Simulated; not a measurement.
# FeB3Pt: a trial structure relaxed

The task: take a trial cell of FeB3Pt to zero force and stress.

Method: DFT PBE, scalar-relativistic, plane waves, PAW.

### Step 1. Starting point

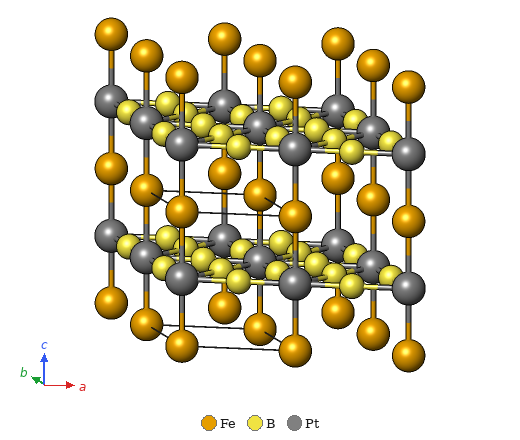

Start, viewed slightly off an axis; iron amber, boron yellow, platinum grey. 2×2×2 cells are drawn. Atoms on the faces are drawn again on the opposite ones.

Structure file:

```cif
data_structure
_symmetry_space_group_name_H-M 'P 1'
_symmetry_Int_Tables_number 1
_cell_length_a 3.9075
_cell_length_b 3.9075
_cell_length_c 4.6141
_cell_angle_alpha 90.000
_cell_angle_beta 90.000
_cell_angle_gamma 120.000
_cell_volume 61.01
loop_
_atom_site_label
_atom_site_type_symbol
_atom_site_fract_x
_atom_site_fract_y
_atom_site_fract_z
_atom_site_occupancy
Fe1 Fe 0.00000 0.00000 0.00000 1
B1 B 0.50000 0.00000 0.50000 1
B2 B 0.00000 0.50000 0.50000 1
B3 B 0.50000 0.50000 0.50000 1
Pt1 Pt 0.00000 0.00000 0.50000 1
```

A structure generator made this guess: random cell by space group and Wyckoff sites (P6/mmm, No. 191). Its size is a rough estimate.

### Step 2. The guess as it stands, on a coarse mesh

Input file input.yaml:

```yaml
crystal:
  lattice:
    - [3.90745768, 0.0, 0.0]
    - [-1.95372884, 3.38395762, 0.0]
    - [0.0, 0.0, 4.61406019]
  atoms:
    - { symbol: Fe, position: [0.0, 0.0, 0.0], spin: 4.0 }
    - { symbol: B, position: [0.5, 0.0, 0.5] }
    - { symbol: B, position: [0.0, 0.5, 0.5] }
    - { symbol: B, position: [0.5, 0.5, 0.5] }
    - { symbol: Pt, position: [0.0, 0.0, 0.5] }
basis:
  ecutwfc: 420
kpoints:
  mp_grid: { grid: [6, 6, 4] }
hamiltonian:
  xc: pbe
scf:
  occupations: { method: gaussian, width: 0.1 }
  lower_state_search: "off"
output:
  forces: true
  stress: true
  eigenvalues: true
  populations: true
magnetization:
  spin_polarized: true
```

Launch:

```
$ dft run input.yaml --threads 1 --pin off --max-ram 2560MiB --backend cpu --events-out ev --progress --plain --runs-dir out
```

The log of the run:

```text
[... 48 lines left out ...]
SCF 1 converged in 14 iterations: F = -17465.161591 eV  dr2 = 5.21e-9
SCF converged after 14 iterations
Magnetization: 2.9061 μB (22.9531 up, 20.0469 down)
Absolute magnetization: 3.4093 μB (∫|ρ↑−ρ↓|, with the PAW one-centre terms)
Spin contamination: 0.1965 ħ² per cell (⟨S²⟩ above its minimum at these occupations)
Per-site moments (μB) at R_I (Å): [(2.8899443789776242, 0.9516499141875), (-0.005331632892315104, 0.8059131470843649), (-0.0053316328923152115, 0.8059131470843649), (-0.005331632892315141, 0.805913147084365), (0.01343363096530887, 0.805913147084365)]
Free energy (F): -17465.161591 eV
Harris-Foulkes:  -17465.161591 eV  (|F-HF|=2.44e-10)
Internal energy: -17465.150792 eV  (E = F + TS)
E sigma→0 (E₀):  -17465.156192 eV
Entropy (-TS):   -0.010799 eV (-2.160 meV/atom)
Fermi energy:    13.103355 eV
--- Per-component energies (eV) ---
  E_band       = -630.795917
  E_kinetic    = 1143.126452
  E_local      = -5837.770038  (includes V_loc(G=0)·N_el)
  E_nonlocal   = 461.775983
  E_hartree    = 2390.689161
  E_xc         = -477.325904
  E_vxc        = -570.705843  (∫ρ·V_xc dr)
  E_paw        = -11063.901084  (= ΣΔE_a)
  E_vpaw       = -608.597278  (= ΣTr[D̂ρ^β])
  E_aug_tail   = 0.000959  (compensation charges beyond the density's cutoff)
  E_ewald      = -4081.746322
  E_smearing   = -0.010799  (= −TS)
  E_closure    = 0.000000  (closes the sum)
  Σ components = -17465.161591   (vs F -17465.161591, Δ=0.00e0)
--- Forces (eV/Å), atoms counted from 1 ---
  atom   1  Fe    -0.00000000     0.00000000     0.00000000
  atom   2  B     -0.00000000    -0.00000000     0.00000000
  atom   3  B      0.00000000    -0.00000000     0.00000000
  atom   4  B      0.00000000     0.00000000     0.00000000
  atom   5  Pt    -0.00000000     0.00000000     0.00000000
  max |Σ_I F_I| component: 1.63e-30 eV/Å
--- Stress (GPa, compression-positive) ---
       42.736082       0.000000       0.000000
       -0.000000      42.736082       0.000000
        0.000000       0.000000      34.666888
  P = ⅓ Tr σ = 40.0464 GPa (400.464 kbar)
--- Band table (eV; the first three rows and the last of 42) ---
  k-point 0 ↑: bands = ["-88.3370", "-75.7565", "-42.8607", "-42.8607", "-42.7066", "-41.7777", "-41.7777", "-41.7203", "-1.6952", "3.8442", "3.8442", "5.1143", "6.0660", "6.3473", "6.3473", "7.7501", "9.1133", "9.1133", "10.2449", "10.5212", "10.5212", "10.8994", "10.8994", "15.5023", "16.2725", "16.2725", "18.1174", "18.1174", "19.3076"]
  k-point 1 ↑: bands = ["-88.3370", "-75.7567", "-42.8597", "-42.8597", "-42.5962", "-41.8388", "-41.7789", "-41.7789", "-1.6401", "3.8588", "3.8588", "5.6146", "6.0758", "6.5758", "6.5758", "7.1344", "8.8898", "8.8898", "10.4484", "10.4484", "10.5887", "10.7399", "10.7399", "15.1434", "16.2630", "16.2630", "18.1935", "18.1935", "18.7423"]
  k-point 2 ↑: bands = ["-88.3370", "-75.7570", "-42.8587", "-42.8587", "-42.4307", "-42.0123", "-41.7801", "-41.7801", "-1.5840", "3.8736", "3.8736", "6.0857", "6.1054", "6.8794", "6.8794", "6.9259", "8.5686", "8.5686", "10.1959", "10.3769", "10.3769", "10.6113", "10.6113", "15.2681", "16.2549", "16.2549", "18.2656", "18.2656", "18.4528"]
  k-point 20 ↓: bands = ["-88.3268", "-72.4067", "-42.8381", "-42.8381", "-42.4267", "-38.6933", "-38.5213", "-38.5213", "1.4844", "1.4844", "2.1018", "5.5128", "5.5128", "5.6100", "5.6100", "7.3551", "10.7167", "12.2459", "12.2459", "12.7571", "13.1838", "13.1838", "14.1104", "14.1104", "15.9397", "15.9397", "17.1460", "18.7763", "19.6082"]
--- Löwdin populations: 5 sites ---
  site symbol       q [e]    m [muB]
     0     Fe     15.4131     3.0789
     1      B      3.3793    -0.0534
     2      B      3.3793    -0.0534
     3      B      3.3793    -0.0534
     4     Pt     17.1132     0.0489
  spilling = 0.007805 (of n_electrons = 43.000000)
```

It took 3.4 s on 1 thread of Intel Xeon 6975P-C (Granite Rapids), shared host; peak memory 0.4 GiB.

Site by site:

```csv
atom,moment in the atom's sphere (μB),Löwdin electrons
Fe1,2.89,15.41
B2,-0.01,3.38
B3,-0.01,3.38
B4,-0.01,3.38
Pt5,0.01,17.11
```

The Löwdin counts miss 0.34 of the 43 electrons, which the atomic orbitals do not span, so they are no charges.

From the probe: pressure 40.0 GPa, largest force 0.00 eV/Å, gap on this mesh none (metal). A cheap, loose relaxation comes first.

### Step 3. A loose first relaxation

Edit input.yaml of step 2 so:

```diff
@@ -27 +27,6 @@
   spin_polarized: true
+relax:
+  adjacent_minimum: "off"
+  f_tol: 0.04
+  max_steps: 70
+  cell: { stress_tol: 0.4 }
```

Launch:

```
$ dft run input.yaml --threads 1 --pin off --max-ram 2560MiB --backend cpu --events-out ev --progress --plain --runs-dir out
```

The log of the run:

```text
Warning: RAYON_NUM_THREADS=1 ignored (pool sized by the plan → 1); use --threads N
Engine: dft, x86_64-unknown-linux-gnu
Pseudopotentials: kind: paw
Pseudopotential: Fe, paw, valence charge 16, recommended cutoff 420 eV (normal), Fe.paw
Pseudopotential: B, paw, valence charge 3, recommended cutoff 420 eV (normal), B.paw
Pseudopotential: Pt, paw, valence charge 18, recommended cutoff 420 eV (normal), Pt.paw
Functional definition: PBE
  parameter kappa = 0.804
  parameter beta = 0.06672455060314922
  exchange = pbe_x(kappa = kappa, mu = beta*pi^2/3)
  correlation = pbe_c(beta = beta)
Crystal: 5 atoms, lattice volume = 61.010 Å³
Basis set: ecut = 420 eV, 1191 PW (Γ), exchange–correlation on 54×54×64 points (8 copies of the dense FFT grid, shifted against one another)
Bands: 29, of which v1, the nominal top of the filled ones, is band 22 counted from 1 (21 counted from 0)
Symmetry: 24 space group operations
Space group: P6/mmm (ITA 191), of the structure as read, at distance tolerance 3.9e-5 Å
Magnetic group: BNS 191.233 (UNI 1463), of the structure as read, at distance tolerance 3.9e-5 Å
k-points: 21 of 144
Non-local potential: Fe, projectors of the file, l = 0: 3, l = 1: 2, l = 2: 3, l = 3: 1
Non-local potential: B, projectors of the file, l = 0: 2, l = 1: 2, l = 2: 1
Non-local potential: Pt, projectors of the file, l = 0: 3, l = 1: 2, l = 2: 2, l = 3: 1
PAW form: soft (Blöchl's): semilocal exchange-correlation on the pseudo side does not see the compensation charge
PAW one-centre angular grid: Fe, 590 points (default); XC on 64 Gauss nodes
PAW one-centre angular grid: B, 110 points (default); XC on 64 Gauss nodes
PAW one-centre angular grid: Pt, 590 points (default); XC on 64 Gauss nodes
Initial density: superposition of atomic densities (chi_scale 0.1, normalization cell)
Starting moments: Σ|m| = 4 μB on 1 of 5 sites
Initial wavefunctions: pseudopotential atomic-orbital guess
Functional: x = pbe(κ = 0.804, μ = 0.2195149727645171), c = pbe(β = 0.06672455060314922)
SCF iter   1: F=—  HF=-17468.116620 eV  |F-HF|=—  |Δ(HF+E_count)|=         —  Δρ=9.82e-2 (↑6.15e-2 ↓9.82e-2)  dr2=1.43e1  dr2_m=9.44e-1  M=2.861 μB ∫|m|=3.076 μB  β_m=0.30  ethr=3.10e-3  ⟨swp⟩=5.9  Hψ=4922  notcnv=0
preconditioner: auto → Kerker (q_TF=auto, 2.574 Å⁻¹)  [metal: Δε(μ)=0.021 eV  Ē_g=8.979 eV  σ=0.100 eV  W_gap=0.12  n_scr=20 (ndim 8)  ℏωp=24.7 eV  f_vac=0.000  D(μ)=3.74/eV (n_scr^D=40)]
spin=Collinear: Kerker preconditioning applied to the charge; magnetization (m = ρ↑ − ρ↓) channel mixes plain (no charge-response kernel on spin).
SCF iter   2: F=—  HF=-17465.898514 eV  |F-HF|=—  |Δ(HF+E_count)|=    2.22e0  Δρ=4.66e-2 (↑4.66e-2 ↓3.53e-2)  dr2=4.54e0  dr2_m=1.50e-1  M=3.386 μB ∫|m|=3.789 μB  β_m=0.30  ethr=3.10e-3  ⟨swp⟩=3.1  Hψ=2703  notcnv=0  defer=65
SCF iter   3: F=—  HF=-17465.400318 eV  |F-HF|=—  |Δ(HF+E_count)|=   4.98e-1  Δρ=4.60e-2 (↑3.01e-2 ↓4.60e-2)  dr2=1.53e0  dr2_m=5.08e-1  M=2.935 μB ∫|m|=3.425 μB  β_m=0.30  ethr=3.10e-3  ⟨swp⟩=2.1  Hψ=1971  notcnv=0  defer=60
SCF iter   4: F=—  HF=-17465.132897 eV  |F-HF|=—  |Δ(HF+E_count)|=   2.67e-1  Δρ=2.92e-2 (↑2.92e-2 ↓2.16e-2)  dr2=6.77e-1  dr2_m=2.79e-1  M=3.148 μB ∫|m|=3.627 μB  β_m=0.30  ethr=3.10e-3  ⟨swp⟩=2.1  Hψ=1982  notcnv=0  defer=60
Mixer restart at iter 4: flushing history
spin-set hold released at iteration 4 (the charge has settled, or the pull on large starting moments outlasts its swing): the magnetisation degrees of freedom join the quasi-Newton model from the next iteration; the mixer history was flushed
SCF iter   5: F=—  HF=-17465.141938 eV  |F-HF|=—  |Δ(HF+E_count)|=   9.04e-3  Δρ=3.22e-2 (↑1.98e-2 ↓3.22e-2)  dr2=3.29e-1  dr2_m=3.31e-1  M=2.938 μB ∫|m|=3.450 μB  β_m=0.65  ethr=1.57e-3  ⟨swp⟩=1.8  Hψ=1623  notcnv=0  defer=64
SCF iter   6: F=—  HF=-17465.174835 eV  |F-HF|=—  |Δ(HF+E_count)|=   3.29e-2  Δρ=1.61e-2 (↑1.61e-2 ↓6.79e-3)  dr2=2.78e-1  dr2_m=3.58e-2  M=3.017 μB ∫|m|=3.544 μB  β_m=0.76  ethr=7.65e-4  ⟨swp⟩=2.0  Hψ=1619  notcnv=0  defer=69
SCF iter   7: F=—  HF=-17465.164012 eV  |F-HF|=—  |Δ(HF+E_count)|=   1.08e-2  Δρ=4.24e-3 (↑3.93e-3 ↓4.24e-3)  dr2=3.73e-2  dr2_m=9.94e-4  M=2.901 μB ∫|m|=3.376 μB  β_m=0.73  ethr=6.46e-4  ⟨swp⟩=2.2  Hψ=1778  notcnv=0  defer=71
SCF iter   8: F=—  HF=-17465.161216 eV  |F-HF|=—  |Δ(HF+E_count)|=   2.80e-3  Δρ=1.49e-3 (↑9.77e-4 ↓1.49e-3)  dr2=4.22e-3  dr2_m=1.79e-4  M=2.908 μB ∫|m|=3.413 μB  β_m=0.86  ethr=8.67e-5  ⟨swp⟩=2.0  Hψ=1621  notcnv=0  defer=70
SCF iter   9: F=—  HF=-17465.161773 eV  |F-HF|=—  |Δ(HF+E_count)|=   5.57e-4  Δρ=1.31e-3 (↑5.25e-4 ↓1.31e-3)  dr2=2.16e-3  dr2_m=1.69e-4  M=2.908 μB ∫|m|=3.415 μB  β_m=0.87  ethr=9.80e-6  ⟨swp⟩=2.5  Hψ=1576  notcnv=0  defer=70
SCF iter  10: F=—  HF=-17465.161650 eV  |F-HF|=—  |Δ(HF+E_count)|=   1.23e-4  Δρ=4.38e-4 (↑3.03e-4 ↓4.38e-4)  dr2=1.18e-4  dr2_m=6.56e-5  M=2.906 μB ∫|m|=3.409 μB  β_m=0.94  ethr=5.03e-6  ⟨swp⟩=1.8  Hψ=1279  notcnv=0  defer=70
SCF iter  11: F=—  HF=-17465.161669 eV  |F-HF|=—  |Δ(HF+E_count)|=   1.90e-5  Δρ=8.94e-5 (↑8.94e-5 ↓6.77e-5)  dr2=1.47e-5  dr2_m=1.76e-6  M=2.906 μB ∫|m|=3.407 μB  β_m=0.97  ethr=2.75e-7  ⟨swp⟩=2.1  Hψ=1369  notcnv=0  defer=70
SCF iter  12: F=—  HF=-17465.161591 eV  |F-HF|=—  |Δ(HF+E_count)|=   7.77e-5  Δρ=3.90e-5 (↑3.90e-5 ↓2.16e-5)  dr2=9.30e-7  dr2_m=2.83e-7  M=2.906 μB ∫|m|=3.407 μB  β_m=0.98  ethr=3.41e-8  ⟨swp⟩=2.0  Hψ=1641  notcnv=0  defer=70
iter 13 did not close the SCF: its close was put off for a magnetic moment that had not settled (scf_convergence_deferred on its scf_iter line)
SCF iter  13: F=-17465.161591 eV  HF=-17465.161591 eV  |F-HF|=1.07e-8  |Δ(HF+E_count)|=   2.41e-7  Δρ=1.15e-5 (↑9.36e-6 ↓1.15e-5)  dr2=5.84e-8  dr2_m=4.17e-8  M=2.906 μB ∫|m|=3.406 μB  β_m=0.98  ethr=2.33e-10  ⟨swp⟩=9.2  Hψ=5326  notcnv=0
iter 14 did not close the SCF: its close was put off until two iterations running show no level that it waits for move by more than its bar (scf_convergence_deferred on its scf_iter line)
SCF iter  14: F=-17465.161591 eV  HF=-17465.161591 eV  |F-HF|=8.73e-11  |Δ(HF+E_count)|=   1.93e-8  Δρ=2.76e-6 (↑1.67e-6 ↓2.76e-6)  dr2=4.85e-9  dr2_m=1.88e-9  M=2.906 μB ∫|m|=3.406 μB  β_m=0.96  ethr=1.36e-10  ⟨swp⟩=2.0  Hψ=3854  notcnv=0
SCF iter  15: F=-17465.161591 eV  HF=-17465.161591 eV  |F-HF|=2.29e-9  |Δ(HF+E_count)|=   3.53e-9  Δρ=1.16e-6 (↑1.16e-6 ↓1.14e-6)  dr2=2.77e-9  dr2_m=3.86e-11  M=2.906 μB ∫|m|=3.406 μB  ethr=1.13e-11  ⟨swp⟩=2.0  Hψ=3238  notcnv=0
SCF 1 converged in 15 iterations: F = -17465.161591 eV  dr2 = 2.77e-9
relax step   1: F+E_penalty+E_count = -17465.16159136 eV  Δ(F+E_penalty+E_count) = +0.000e0 eV  max|allowed force component| = 3.418e-30 eV/Å  Δτ_max = 0.0000 Å  P = +40.046 GPa  Ω = 61.010 Å³  (15 SCF iters, dr2 threshold 1.00e-7 eV, accepted)
[... from here on, the SCF cycles and remarks between the steps are left out ...]
relax step   2: F+E_penalty+E_count = -17466.27586144 eV  Δ(F+E_penalty+E_count) = -1.114e0 eV  max|allowed force component| = 3.336e-31 eV/Å  Δτ_max = 0.0000 Å  P = +14.162 GPa  Ω = 68.042 Å³  energy of the carried Pulay correction = -7.371e-3 eV  (11 SCF iters, dr2 threshold 5.00e-7 eV, accepted)
relax step   3: F+E_penalty+E_count = -17466.50991960 eV  Δ(F+E_penalty+E_count) = -2.341e-1 eV  max|allowed force component| = 3.911e-31 eV/Å  Δτ_max = 0.0000 Å  P = +2.879 GPa  Ω = 72.699 Å³  energy of the carried Pulay correction = -1.184e-2 eV  (11 SCF iters, dr2 threshold 5.00e-7 eV, accepted)
relax step   4: F+E_penalty+E_count = -17466.52440591 eV  Δ(F+E_penalty+E_count) = -1.449e-2 eV  max|allowed force component| = 2.432e-31 eV/Å  Δτ_max = 0.0000 Å  P = -0.161 GPa  Ω = 74.627 Å³  energy of the carried Pulay correction = -1.363e-2 eV  (8 SCF iters, dr2 threshold 5.00e-7 eV, accepted)
relax step   5: F+E_penalty+E_count = -17466.52530518 eV  Δ(F+E_penalty+E_count) = -8.993e-4 eV  max|allowed force component| = 3.619e-30 eV/Å  Δτ_max = 0.0000 Å  P = -0.031 GPa  Ω = 74.420 Å³  energy of the carried Pulay correction = -1.343e-2 eV  (5 SCF iters, dr2 threshold 5.00e-7 eV, accepted)
relax step   6: F+E_penalty+E_count = -17466.55512722 eV  Δ(F+E_penalty+E_count) = -2.982e-2 eV  max|allowed force component| = 6.837e-31 eV/Å  Δτ_max = 0.0000 Å  P = +0.511 GPa  Ω = 74.420 Å³  stress off target by 7.84e-1 GPa  SCF on the basis re-selected at this cell (its energy is not comparable with the rows above)  (8 SCF iters)
relax step   7: F+E_penalty+E_count = -17466.55565456 eV  Δ(F+E_penalty+E_count) = -5.273e-4 eV  max|allowed force component| = 2.209e-30 eV/Å  Δτ_max = 0.0000 Å  P = +0.046 GPa  Ω = 74.770 Å³  energy of the carried Pulay correction = -2.862e-4 eV  (6 SCF iters, dr2 threshold 5.00e-7 eV, accepted)
relax step   8: F+E_penalty+E_count = -17466.55592305 eV  Δ(F+E_penalty+E_count) = -2.685e-4 eV  max|allowed force component| = 1.146e-29 eV/Å  Δτ_max = 0.0000 Å  P = +0.043 GPa  Ω = 74.770 Å³  stress off target by 8.58e-2 GPa  SCF on the basis re-selected at this cell (its energy is not comparable with the rows above)  (6 SCF iters)
basis re-selected at this cell: Δ(F+E_penalty+E_count) = -2.685e-4 eV, ΔP = -0.003 GPa vs the last step (what re-selecting the basis moved, of the pressure what is left beyond the Pulay correction that the steps carried, after the strain that the cell walked since its last selection, with what the two solves' SCF thresholds leave and, on support functions, any second-order correction that the steps lacked; it is no measure of the basis error at this ecutwfc). This SCF's stress stands 8.58e-2 GPa from its target on what of the cell is left free (relax.cell.stress_tol is 4.00e-1 GPa) and its largest allowed force component is 1.15e-29 eV/Å (relax.f_tol is 4.00e-2 eV/Å): within both
SCF converged after 6 iterations
Magnetization: 2.9438 μB (22.9719 up, 20.0281 down)
Absolute magnetization: 3.5402 μB (∫|ρ↑−ρ↓|, with the PAW one-centre terms)
Spin contamination: 0.2242 ħ² per cell (⟨S²⟩ above its minimum at these occupations)
Per-site moments (μB) at R_I (Å): [(3.0694997693440147, 1.0486495360706374), (-0.015887647327192424, 0.8499098625380079), (-0.01588764732719241, 0.8499098625380079), (-0.015887647327192247, 0.8499098625380079), (-0.02089247951705244, 0.8499098625380079)]
Free energy (F): -17466.555923 eV
Harris-Foulkes:  -17466.555923 eV  (|F-HF|=6.91e-11)
Internal energy: -17466.543136 eV  (E = F + TS)
E sigma→0 (E₀):  -17466.549530 eV
Entropy (-TS):   -0.012787 eV (-2.557 meV/atom)
Fermi energy:    10.172488 eV
--- Per-component energies (eV) ---
  E_band       = -737.997447
  E_kinetic    = 1117.446544
  E_local      = -6207.216927  (includes V_loc(G=0)·N_el)
  E_nonlocal   = 461.212221
  E_hartree    = 2528.490820
  E_xc         = -469.051687
  E_vxc        = -559.714875  (∫ρ·V_xc dr)
  E_paw        = -11062.415395  (= ΣΔE_a)
  E_vpaw       = -606.709015  (= ΣTr[D̂ρ^β])
  E_aug_tail   = 0.001052  (compensation charges beyond the density's cutoff)
  E_ewald      = -3835.009764
  E_smearing   = -0.012787  (= −TS)
  E_closure    = -0.000000  (closes the sum)
  Σ components = -17466.555923   (vs F -17466.555923, Δ=0.00e0)
--- Forces (eV/Å), atoms counted from 1 ---
  atom   1  Fe     0.00000000     0.00000000     0.00000000
  atom   2  B     -0.00000000     0.00000000     0.00000000
  atom   3  B     -0.00000000     0.00000000     0.00000000
  atom   4  B     -0.00000000     0.00000000     0.00000000
  atom   5  Pt     0.00000000     0.00000000     0.00000000
  max |Σ_I F_I| component: 5.78e-30 eV/Å
--- Stress (GPa, compression-positive) ---
        0.021224      -0.000000      -0.000000
       -0.000000       0.021224       0.000000
        0.000000       0.000000       0.085825
  P = ⅓ Tr σ = 0.0428 GPa (0.428 kbar)
--- Band table (eV; the first three rows and the last of 42) ---
  k-point 0 ↑: bands = ["-90.7872", "-78.7918", "-45.1992", "-45.1992", "-45.0446", "-44.8444", "-44.8444", "-44.6542", "-3.4473", "1.8558", "1.8558", "3.4790", "3.9812", "4.4947", "4.4947", "5.4494", "6.3375", "6.3375", "7.4869", "7.5018", "7.5018", "7.5398", "7.5398", "11.2049", "13.0801", "13.0801", "13.6695", "13.6695", "15.0248"]
[... 3 lines left out ...]
--- Relaxed structure (6 steps of the walk, 6 accepted, 2 SCFs on fresh bases) ---
  F+E_penalty+E_count = -17466.55592305 eV   max|allowed force component| = 1.146e-29 eV/Å   (the final SCF, on the basis selected at the relaxed cell)
  cell:  # Å, volume = 74.7696 Å³
    - [4.120775091093372, -3.026725060261998e-34, 4.779039568834734e-34]
    - [-2.060387545546686, 3.5686959121689945, -2.5274787734940974e-34]
    - [5.643254005762172e-34, -1.8810846685873908e-35, 5.08436138700915]
  atoms:
    - { symbol: Fe, position: [-6.732502429938838e-35, -1.2848897757538325e-34, -2.4933482073985765e-85] }
    - { symbol: B, position: [0.49999999999999994, 1.3625530387229486e-34, 0.5] }
    - { symbol: B, position: [-6.715544296201704e-35, 0.49999999999999994, 0.5] }
    - { symbol: B, position: [0.49999999999999994, 0.49999999999999994, 0.5] }
    - { symbol: Pt, position: [-2.728431766267606e-35, -1.529180755121858e-35, 0.5] }
--- Löwdin populations: 5 sites ---
  site symbol       q [e]    m [muB]
     0     Fe     15.3879     3.2046
     1      B      3.3609    -0.0675
     2      B      3.3609    -0.0675
     3      B      3.3609    -0.0675
     4     Pt     17.1967     0.0001
  spilling = 0.007737 (of n_electrons = 43.000000)
```

Run time: 24 s. Hardware: 1 thread of Intel Xeon 6975P-C (Granite Rapids), shared host; peak memory 0.43 GiB.

Step by step:

```
step  energy from step 1 (eV/cell)  largest force component (eV/Å)  pressure (GPa)  volume (Å³)
   1                        0.0000                          0.0000           40.05        61.01
   2                       -1.1143                          0.0000           14.16        68.04
   3                       -1.3483                          0.0000            2.88        72.70
   4                       -1.3628                          0.0000           -0.16        74.63
   5                       -1.3637                          0.0000           -0.03        74.42
   6                       -1.3935                          0.0000            0.51        74.42
   7                       -1.3941                          0.0000            0.05        74.77
   8                       -1.3943                          0.0000            0.04        74.77
```

Step 1 is the start. Steps 6, 8 each repeat the geometry before them on a plane-wave basis chosen anew, so the energy can jump there without any move.

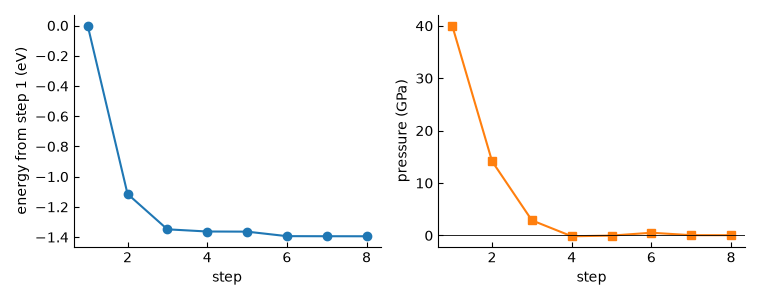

Energy and pressure along the relaxation.

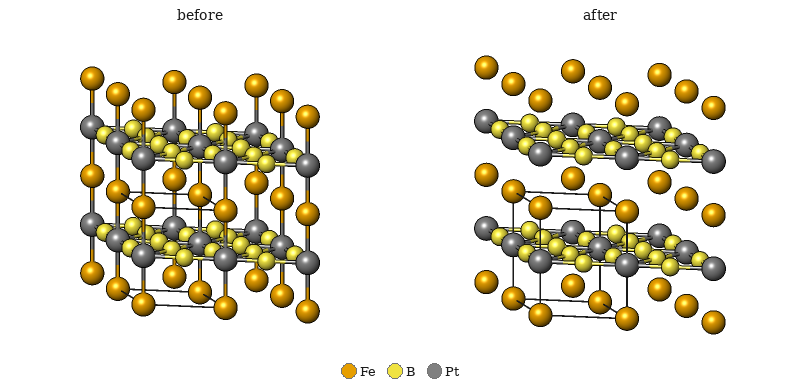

Before and after, at one scale.

|  | before | after | change |
| --- | --- | --- | --- |
| a (Å) | 3.907 | 4.121 | +5.5 % |
| b (Å) | 3.907 | 4.121 | +5.5 % |
| c (Å) | 4.614 | 5.084 | +10.2 % |
| volume (Å³/atom) | 12.20 | 14.95 | +22.6 % |
| shortest distance (Å) | 1.954 | 2.060 | +5.5 % |
| space group (0.01 Å) | P6/mmm | P6/mmm | same |

Forces and stress were held to the start's 24 operations: a distortion of lower symmetry was not tested.

By site:

```
atom  moment in the atom's sphere (μB)  Löwdin electrons
 Fe1                              3.07             15.39
  B2                             -0.02              3.36
  B3                             -0.02              3.36
  B4                             -0.02              3.36
 Pt5                             -0.02             17.20
```

The Löwdin counts miss 0.33 of the 43 electrons, which the atomic orbitals do not span, so they are no charges.

(Continued in part 2 of 2.)
